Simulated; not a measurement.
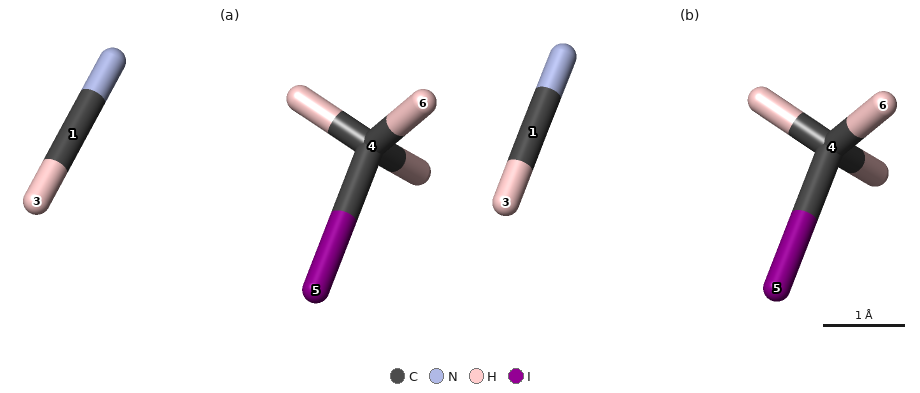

The structure of C2H4IN before (left) and after (right) a relaxation, at one scale.

Style: stick. Shown at a tilt.

All numbers below come from RKS PBE0-D4/def2-TZVP.

Input
```yaml
crystal:
  periodic: [false, false, false]
  atoms:
    - {symbol: C, position_ang: [-0.124065, 0.010081, -2.292530]}
    - {symbol: N, position_ang: [0.925505, -0.348950, -1.927351]}
    - {symbol: H, position_ang: [-1.101678, 0.345546, -2.630612]}
    - {symbol: C, position_ang: [0.281236, -0.070130, 1.417867]}
    - {symbol: I, position_ang: [-1.743432, 0.555928, 0.969461]}
    - {symbol: H, position_ang: [0.765306, 0.758015, 1.962820]}
    - {symbol: H, position_ang: [0.212072, -0.975583, 2.044317]}
    - {symbol: H, position_ang: [0.784956, -0.274906, 0.455929]}
basis:
  gaussian: {orbitals: def2-TZVP}
hamiltonian: {xc: pbe0, dispersion: d4}
relax: {f_tol: 0.005, max_steps: 200}
```

Run as
```bash
dft run in.yaml --threads 4 --pin off --events-out ev --progress --plain --max-ram 9574MiB
```

Q: What changed between the two?

A: N2 moves most after the best rigid fit: 0.13 Å. By element the largest moves are N 0.13 Å, H 0.12 Å, I 0.03 Å, C 0.03 Å. Some distances before and after: C4–I5 2.166 → 2.130 Å, C1–N2 1.168 → 1.146 Å, C1–H3 1.087 → 1.069 Å, C4–H6 1.103 → 1.085 Å. Over 7 accepted moves (8 points after the start) the energy falls by 6.25 kJ/mol. Largest force component: 2.3 eV/Å at the start, 0.0037 eV/Å at the end. The line search rejected the trial step at point 3 of the run, counted from 0. Cost: 17 s on 4 threads of Arm Neoverse V2 (shared host).

Limits of the set-up: the start holds two separate molecules, 2.4 Å apart at their closest, whose relative position is a soft coordinate.
